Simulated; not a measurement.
## Thickness series of a TaC/MoSe2/HfN junction

How fast does the current through TaC/MoSe2/HfN fall with each added layer? The lower electrode is TaC rock salt(111), the upper one HfN rock salt(111); the barrier is MoSe2 2H layers (two layers in the relaxed core). In the first transport cell, after relaxation, the nearest pair of electrode and barrier is C–Se at 3.30 Å, at a slant, too long for a bond, at the lower face and Hf–Se at 2.66 Å, along the normal, at the upper one. A gap without bonds adds to the barrier. All share a net of side 3.3 Å, which strains the lower electrode by +4.2 %, the upper one by +3.0 % and the barrier by +0.0 %, against typed lattice constants near PBE's. The first steps treat the bulk electrodes alone.

Calculated with an electronic-structure code; PBE+D3(BJ) DFT, plane waves, PAW files, in the first sound run; inputs show where later runs differ.

## 1. Set-up

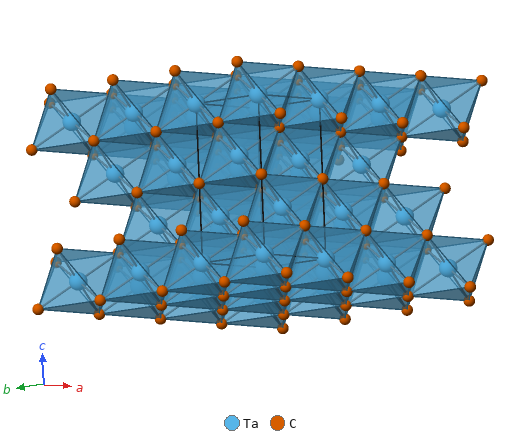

Start, viewed from a free direction; tantalum blue, carbon orange. 3×3×1 cells are drawn. Some periodic images of atoms are drawn too.

## 2. Layer spacing of the electrode, electrode TaC rock salt(111)

The electrode is held to the junction's net and relaxed along the normal; its spacing is used for the ideal lead layers.

File input.yaml:

```yaml
crystal:
  lattice:
    - [3.3, 0.0, 0.0]
    - [-1.65, 2.8578838325, 0.0]
    - [0.0, 0.0, 7.5329776446]
  atoms:
    - { symbol: Ta, position: [0.0, 0.0, 0.0] }
    - { symbol: C, position: [0.3333333333, 0.6666666667, 0.1666666667] }
    - { symbol: Ta, position: [0.6666666667, 0.3333333333, 0.3333333333] }
    - { symbol: C, position: [0.0, 0.0, 0.5] }
    - { symbol: Ta, position: [0.3333333333, 0.6666666667, 0.6666666667] }
    - { symbol: C, position: [0.6666666667, 0.3333333333, 0.8333333333] }
kpoints:
  mp_grid: { grid: [12, 12, 4] }
scf:
  occupations: { method: fermi_dirac, width: 0.1 }
  max_iter: 150
hamiltonian:
  xc: pbe
  dispersion: d3bj
relax:
  f_tol: 0.01
  max_steps: 40
  cell: { fix: [a, b, angles] }
```

The run is started by

```console
dft run input.yaml --threads 4 --pin off --max-ram 12288MiB --backend cpu --events-out ev --progress --plain --runs-dir out
```

Numbers of over 12 decimals in the logs are rounded to 6 here.

Output:

```text
Engine: dft, aarch64-unknown-linux-gnu
Pseudopotentials: kind: paw
Pseudopotential: Ta, paw, valence charge 13, recommended cutoff 420 eV (normal), Ta.paw
Pseudopotential: C, paw, valence charge 4, recommended cutoff 420 eV (normal), C.paw
Functional definition: PBE
  parameter kappa = 0.804
  parameter beta = 0.066725
  exchange = pbe_x(kappa = kappa, mu = beta*pi^2/3)
  correlation = pbe_c(beta = beta)
Crystal: 6 atoms, lattice volume = 71.044 Å³
Basis set: ecut = 420 eV, 1417 PW (Γ), exchange–correlation on 48×48×108 points (8 copies of the dense FFT grid, shifted against one another)
Bands: 32, of which v1, the nominal top of the filled ones, is band 26 counted from 1 (25 counted from 0)
Symmetry: 36 space group operations
Space group: R-3m (ITA 166), of the structure as read, at distance tolerance 4.1e-5 Å
k-points: 69 of 576
Non-local potential: Ta, projectors of the file, l = 0: 3, l = 1: 2, l = 2: 2, l = 3: 1
Non-local potential: C, projectors of the file, l = 0: 2, l = 1: 2, l = 2: 1
PAW form: soft (Blöchl's): semilocal exchange-correlation on the pseudo side does not see the compensation charge
PAW one-centre angular grid: Ta, 590 points (default); XC on 64 Gauss nodes
PAW one-centre angular grid: C, 110 points (default); XC on 64 Gauss nodes
Initial density: superposition of atomic densities (neutral atoms: chi_scale 0, normalization atom), corrected by the library's trained network
Initial wavefunctions: pseudopotential atomic-orbital guess
Functional: x = pbe(κ = 0.804, μ = 0.219515), c = pbe(β = 0.066725)
SCF iter   1: F=—  HF=-30555.326603 eV  |F-HF|=—  |Δ(HF+E_count)|=         —  Δρ=2.99e-3  dr2=7.42e-3  ethr=1.77e-3  ⟨swp⟩=5.0  Hψ=8955  notcnv=0
preconditioner: auto → Kerker (q_TF=auto, 2.582 Å⁻¹)  [metal: Δε(μ)=0.043 eV  Ē_g=7.894 eV  σ=0.100 eV  W_gap=0.11  n_scr=24 (ndim 8)  ℏωp=22.9 eV  f_vac=0.000  D(μ)=2.06/eV (n_scr^D=10)]
SCF iter   2: F=—  HF=-30555.325041 eV  |F-HF|=—  |Δ(HF+E_count)|=   1.56e-3  Δρ=1.19e-3  dr2=6.71e-4  ethr=1.45e-5  ⟨swp⟩=2.3  Hψ=3802  notcnv=0
SCF iter   3: F=—  HF=-30555.325189 eV  |F-HF|=—  |Δ(HF+E_count)|=   1.48e-4  Δρ=4.95e-4  dr2=8.75e-5  ethr=1.32e-6  ⟨swp⟩=2.0  Hψ=2890  notcnv=0
SCF iter   4: F=—  HF=-30555.325244 eV  |F-HF|=—  |Δ(HF+E_count)|=   5.52e-5  Δρ=6.00e-5  dr2=2.47e-6  ethr=1.72e-7  ⟨swp⟩=2.5  Hψ=3203  notcnv=0
SCF iter   5: F=—  HF=-30555.325244 eV  |F-HF|=—  |Δ(HF+E_count)|=   3.17e-7  Δρ=1.75e-5  dr2=1.58e-7  ethr=4.85e-9  ⟨swp⟩=2.0  Hψ=3103  notcnv=0
SCF iter   6: F=-30555.325244 eV  HF=-30555.325244 eV  |F-HF|=2.64e-9  |Δ(HF+E_count)|=   8.91e-9  Δρ=3.17e-6  dr2=5.72e-9  ethr=1.96e-10  ⟨swp⟩=4.0  Hψ=6988  notcnv=0
SCF 1 converged in 6 iterations: F = -30555.325244 eV  dr2 = 5.72e-9
  greatest PAW one-centre occupation: 0.999 electrons in one spin orbital (limit 2), on the Ta atom at site 4 (counted from 0), in its partial waves of l = 0
relax step   1: F+E_penalty+E_count = -30555.32524433 eV  Δ(F+E_penalty+E_count) = +0.000e0 eV  max|allowed force component| = 1.182e-26 eV/Å  Δτ_max = 0.0000 Å  P = -21.625 GPa  Ω = 71.044 Å³  fix = [a, b, alpha, beta, gamma]  reactions: a -29.156, b -29.156 GPa  (6 SCF iters, dr2 threshold 1.00e-7 eV, accepted)
Crystal: 6 atoms, lattice volume = 68.689 Å³
Basis set: ecut = 420 eV, 1357 PW (Γ), exchange–correlation on 48×48×108 points (8 copies of the dense FFT grid, shifted against one another)
Initial density: handed on by an earlier stage of this run
Initial wavefunctions: those handed on with the density
iter 1 solved again at ethr=4.56e-5 eV; its pass at ethr=3.10e-3 eV (dr2=2.33e-2 eV) is discarded
SCF iter   1: F=—  HF=-30555.310834 eV  |F-HF|=—  |Δ(HF+E_count)|=         —  Δρ=5.61e-3  dr2=2.39e-2  ethr=4.56e-5  ⟨swp⟩=1.6  Hψ=12636  notcnv=0
preconditioner: auto → Kerker (q_TF=auto, 2.596 Å⁻¹)  [metal: Δε(μ)=0.015 eV  Ē_g=8.053 eV  σ=0.100 eV  W_gap=0.04  n_scr=24 (ndim 8)  ℏωp=23.3 eV  f_vac=0.000  D(μ)=1.90/eV (n_scr^D=10)]
SCF iter   2: F=—  HF=-30555.305556 eV  |F-HF|=—  |Δ(HF+E_count)|=   5.28e-3  Δρ=1.85e-3  dr2=1.97e-3  ethr=4.56e-5  ⟨swp⟩=2.0  Hψ=3075  notcnv=0
SCF iter   3: F=—  HF=-30555.305168 eV  |F-HF|=—  |Δ(HF+E_count)|=   3.88e-4  Δρ=7.01e-4  dr2=2.64e-4  ethr=3.86e-6  ⟨swp⟩=2.0  Hψ=3049  notcnv=0
SCF iter   4: F=—  HF=-30555.305109 eV  |F-HF|=—  |Δ(HF+E_count)|=   5.91e-5  Δρ=9.37e-5  dr2=4.16e-6  ethr=5.17e-7  ⟨swp⟩=3.0  Hψ=4188  notcnv=0
SCF iter   5: F=-30555.305110 eV  HF=-30555.305110 eV  |F-HF|=2.15e-8  |Δ(HF+E_count)|=   5.25e-7  Δρ=1.35e-5  dr2=7.40e-8  ethr=1.18e-9  ⟨swp⟩=4.3  Hψ=7071  notcnv=0
SCF 2 converged in 5 iterations: F = -30555.305110 eV  dr2 = 7.40e-8
relax step   2: F+E_penalty+E_count = -30555.30510962 eV  Δ(F+E_penalty+E_count) = +2.013e-2 eV  max|allowed force component| = 4.725e-27 eV/Å  Δτ_max = 0.0000 Å  P = -12.496 GPa  Ω = 68.689 Å³  energy of the carried Pulay correction = +4.060e-3 eV  fix = [a, b, alpha, beta, gamma]  (5 SCF iters, dr2 threshold 6.00e-7 eV, rejected (line search))
Crystal: 6 atoms, lattice volume = 70.124 Å³
iter 1 solved again at ethr=1.67e-5 eV; its pass at ethr=3.10e-3 eV (dr2=8.52e-3 eV) is discarded
SCF iter   1: F=—  HF=-30555.348860 eV  |F-HF|=—  |Δ(HF+E_count)|=         —  Δρ=3.50e-3  dr2=9.66e-3  ethr=1.67e-5  ⟨swp⟩=2.3  Hψ=13082  notcnv=0
preconditioner: auto → Kerker (q_TF=auto, 2.587 Å⁻¹)  [metal: Δε(μ)=0.014 eV  Ē_g=7.932 eV  σ=0.100 eV  W_gap=0.04  n_scr=24 (ndim 8)  ℏωp=23.0 eV  f_vac=0.000  D(μ)=2.04/eV (n_scr^D=10)]
SCF iter   2: F=—  HF=-30555.346740 eV  |F-HF|=—  |Δ(HF+E_count)|=   2.12e-3  Δρ=1.14e-3  dr2=7.71e-4  ethr=1.67e-5  ⟨swp⟩=2.0  Hψ=3079  notcnv=0
SCF iter   3: F=—  HF=-30555.346592 eV  |F-HF|=—  |Δ(HF+E_count)|=   1.48e-4  Δρ=4.40e-4  dr2=1.07e-4  ethr=1.51e-6  ⟨swp⟩=2.0  Hψ=3045  notcnv=0
SCF iter   4: F=—  HF=-30555.346572 eV  |F-HF|=—  |Δ(HF+E_count)|=   1.98e-5  Δρ=5.91e-5  dr2=1.71e-6  ethr=2.10e-7  ⟨swp⟩=3.0  Hψ=4222  notcnv=0
SCF iter   5: F=—  HF=-30555.346579 eV  |F-HF|=—  |Δ(HF+E_count)|=   6.71e-6  Δρ=8.50e-6  dr2=3.12e-8  ethr=3.35e-9  ⟨swp⟩=1.3  Hψ=2470  notcnv=0
SCF iter   6: F=—  HF=-30555.346579 eV  |F-HF|=—  |Δ(HF+E_count)|=   9.82e-9  Δρ=2.02e-6  dr2=1.34e-9  ethr=6.13e-11  ⟨swp⟩=2.6  Hψ=3637  notcnv=0
SCF iter   7: F=—  HF=-30555.346579 eV  |F-HF|=—  |Δ(HF+E_count)|=  9.39e-10  Δρ=3.08e-7  dr2=6.15e-11  ethr=1.00e-12  ⟨swp⟩=5.0  Hψ=8222  notcnv=0
SCF iter   8: F=-30555.346579 eV  HF=-30555.346579 eV  |F-HF|=1.09e-11  |Δ(HF+E_count)|=  1.82e-11  Δρ=4.30e-8  dr2=1.10e-12  ethr=1.00e-12  ⟨swp⟩=4.0  Hψ=6989  notcnv=0
SCF 3 converged in 8 iterations: F = -30555.346579 eV  dr2 = 1.10e-12
relax step   3: F+E_penalty+E_count = -30555.34657912 eV  Δ(F+E_penalty+E_count) = -2.133e-2 eV  max|allowed force component| = 2.112e-27 eV/Å  Δτ_max = 0.0000 Å  P = -18.253 GPa  Ω = 70.124 Å³  energy of the carried Pulay correction = +1.571e-3 eV  fix = [a, b, alpha, beta, gamma]  reactions: a -27.245, b -27.245 GPa  (8 SCF iters, accepted)
[...]
relax step   4: F+E_penalty+E_count = -30555.34667982 eV  Δ(F+E_penalty+E_count) = -1.007e-4 eV  max|allowed force component| = 6.013e-27 eV/Å  Δτ_max = 0.0000 Å  P = -18.103 GPa  Ω = 70.084 Å³  energy of the carried Pulay correction = +1.639e-3 eV  fix = [a, b, alpha, beta, gamma]  reactions: a -27.158, b -27.158 GPa  (3 SCF iters, dr2 threshold 1.84e-7 eV, accepted)
Basis set: ecut = 420 eV, 1417 PW (Γ), exchange–correlation on 48×48×100 points (8 copies of the dense FFT grid, shifted against one another)
Initial wavefunctions: pseudopotential atomic-orbital guess (no wavefunctions were taken with the density)
iter 1 solved again at ethr=3.22e-8 eV; its pass at ethr=3.10e-3 eV (dr2=1.64e-5 eV) is discarded
SCF iter   1: F=—  HF=-30555.345206 eV  |F-HF|=—  |Δ(HF+E_count)|=         —  Δρ=6.26e-5  dr2=4.77e-7  ethr=3.22e-8  ⟨swp⟩=3.3  Hψ=15285  notcnv=0
preconditioner: auto → Kerker (q_TF=auto, 2.588 Å⁻¹)  [metal: Δε(μ)=0.043 eV  Ē_g=7.948 eV  σ=0.100 eV  W_gap=0.11  n_scr=24 (ndim 8)  ℏωp=23.0 eV  f_vac=0.000  D(μ)=2.03/eV (n_scr^D=10)]
SCF iter   2: F=—  HF=-30555.345210 eV  |F-HF|=—  |Δ(HF+E_count)|=   4.09e-6  Δρ=3.35e-5  dr2=1.19e-7  ethr=9.36e-10  ⟨swp⟩=2.0  Hψ=3101  notcnv=0
SCF iter   3: F=—  HF=-30555.345210 eV  |F-HF|=—  |Δ(HF+E_count)|=   2.92e-7  Δρ=5.15e-6  dr2=6.33e-9  ethr=2.34e-10  ⟨swp⟩=2.0  Hψ=3098  notcnv=0
SCF iter   4: F=—  HF=-30555.345210 eV  |F-HF|=—  |Δ(HF+E_count)|=   4.41e-9  Δρ=9.43e-7  dr2=4.22e-10  ethr=1.24e-11  ⟨swp⟩=2.1  Hψ=3317  notcnv=0
SCF iter   5: F=-30555.345210 eV  HF=-30555.345210 eV  |F-HF|=1.09e-11  |Δ(HF+E_count)|=  3.27e-11  Δρ=1.14e-7  dr2=3.44e-12  ethr=1.00e-12  ⟨swp⟩=5.0  Hψ=7867  notcnv=0
SCF 5 converged in 5 iterations: F = -30555.345210 eV  dr2 = 3.44e-12
relax step   5: F+E_penalty+E_count = -30555.34520998 eV  Δ(F+E_penalty+E_count) = +1.470e-3 eV  max|allowed force component| = 2.635e-26 eV/Å  Δτ_max = 0.0000 Å  P = -18.129 GPa  Ω = 70.084 Å³  fix = [a, b, alpha, beta, gamma]  reactions: a -27.171, b -27.171 GPa  stress off target by 4.57e-2 GPa on what of the cell is left free  SCF on the basis re-selected at this cell (its energy is not comparable with the rows above)  (5 SCF iters)
basis re-selected at this cell: Δ(F+E_penalty+E_count) = +1.470e-3 eV, ΔP = -0.026 GPa vs the last step (what re-selecting the basis moved, of the pressure what is left beyond the Pulay correction that the steps carried, after the strain that the cell walked since its last selection, with what the two solves' SCF thresholds leave and, on support functions, any second-order correction that the steps lacked; it is no measure of the basis error at this ecutwfc). The dense FFT grid was sized anew with the basis: this SCF ran on 24×24×50 points, the steps before it on 24×24×54, so part of this shift can come from that change (see relax.cell in the input reference). [rest of the remark cut]
SCF converged after 5 iterations
Free energy (F): -30555.345210 eV
Harris-Foulkes:  -30555.345210 eV  (|F-HF|=1.09e-11)
Internal energy: -30555.278686 eV  (E = F + TS)
E sigma→0 (E₀):  -30555.311948 eV
Entropy (-TS):   -0.066524 eV (-11.087 meV/atom)
Fermi energy:    18.830940 eV
--- Per-component energies (eV) ---
  E_band       = -249.280058
  E_kinetic    = 1359.283032
  E_local      = -1759.276243  (includes V_loc(G=0)·N_el)
  E_nonlocal   = 120.660935
  E_hartree    = 590.171644
  E_xc         = -800.635183
  E_vxc        = -792.397131  (∫ρ·V_xc dr)
  E_paw        = -25486.178336  (= ΣΔE_a)
  E_vpaw       = -357.894534  (= ΣTr[D̂ρ^β])
  E_aug_tail   = 0.000581  (compensation charges beyond the density's cutoff)
  E_ewald      = -4576.700144
  E_disp       = -2.604972  (pairwise vdW)
  E_smearing   = -0.066524  (= −TS)
  E_closure    = 0.000000  (closes the sum)
  Σ components = -30555.345210   (vs F -30555.345210, Δ=0.00e0)
--- Forces (eV/Å), atoms counted from 1 ---
  atom   1  Ta     0.00000000     0.00000000     0.00000000
  atom   2  C     -0.00000000     0.00000000     0.00000000
  atom   3  Ta    -0.00000000    -0.00000000    -0.00000000
  atom   4  C     -0.00000000     0.00000000     0.00000000
  atom   5  Ta     0.00000000     0.00000000     0.00000000
  atom   6  C      0.00000000     0.00000000     0.00000000
  max |Σ_I F_I| component: 2.33e-26 eV/Å
--- Stress (GPa, compression-positive) ---
      -27.170844      -0.000000      -0.000000
        0.000000     -27.170844      -0.000000
        0.000000      -0.000000      -0.045701
  P = ⅓ Tr σ = -18.1291 GPa (-181.291 kbar)
--- Relaxed structure (4 steps of the walk, 3 accepted, 1 SCFs on fresh bases) ---
  F+E_penalty+E_count = -30555.34520998 eV   max|allowed force component| = 2.635e-26 eV/Å   (the final SCF, on the basis selected at the relaxed cell)
  cell:  # Å, volume = 70.0841 Å³
    - [3.300000, 0, 0]
    - [-1.650000, 2.857884, 0]
    - [0, 0, 7.431240]
  atoms:
    - { symbol: Ta, position: [0, 0, 0] }
    - { symbol: C, position: [0.333333, 0.666667, 0.166667] }
    - { symbol: Ta, position: [0.666667, 0.333333, 0.333333] }
    - { symbol: C, position: [0, 0, 0.5] }
    - { symbol: Ta, position: [0.333333, 0.666667, 0.666667] }
    - { symbol: C, position: [0.666667, 0.333333, 0.833333] }
```

Run time: 8.8 s. Hardware: 4 threads of Arm Neoverse V1, shared host; peak memory 0.46 GiB.

Relaxation path:

```tsv
step	energy less that of the first step (eV)	largest force component (eV/Å)	pressure (GPa)	volume (Å³)
1	0.0000	0.0000	-21.62	71.04
2	0.0201	0.0000	-12.50	68.69
3	-0.0213	0.0000	-18.25	70.12
4	-0.0214	0.0000	-18.10	70.08
5*	-0.0200	0.0000	-18.13	70.08
```

Relaxation steps marked * repeat the geometry before them on a plane-wave basis chosen anew for their cell, so energy and pressure can jump there. Relaxation step 2 was tried and not accepted.

Forces are held to the 36 operations that the run works with; a distortion that breaks them can't arise in this run.

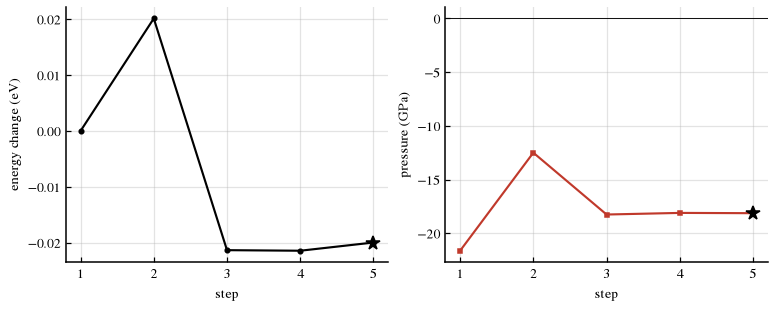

Energy and pressure along the relaxation. Stars mark steps on a basis chosen anew.

```tsv
conventional cell, symmetrised	before	after	change
a (Å)	3.300	3.300	+0.0 %
b (Å)	3.300	3.300	+0.0 %
c (Å)	7.533	7.431	-1.4 %
volume (Å³/atom)	11.84	11.68	-1.4 %
```

The relaxed structure:

```xyz
6
Lattice="3.3000 0.0000 0.0000 -1.6500 2.8579 0.0000 0.0000 0.0000 7.4312" Properties=species:S:1:pos:R:3 pbc="T T T"
Ta    0.0000    0.0000    0.0000
C     0.0000    1.9053    1.2385
Ta    1.6500    0.9526    2.4771
C     0.0000    0.0000    3.7156
Ta    0.0000    1.9053    4.9542
C     1.6500    0.9526    6.1927
```

Numbers from this step:

```yaml
free_energy: -30555.3452 eV
fermi_energy: 18.83 eV
pressure: -18.13 GPa
```

(Part 1 of 6 ends here.)

[Logs are printed without paths, hosts, clocks, repeated set-up lines and the standing remarks that a program may print on its own settings, such as how far it seeks lower states.]

[Hosts, paths, dates, database ids (printed as entryN), source tags and the programs' standing remarks are cut or masked in the printed files.]
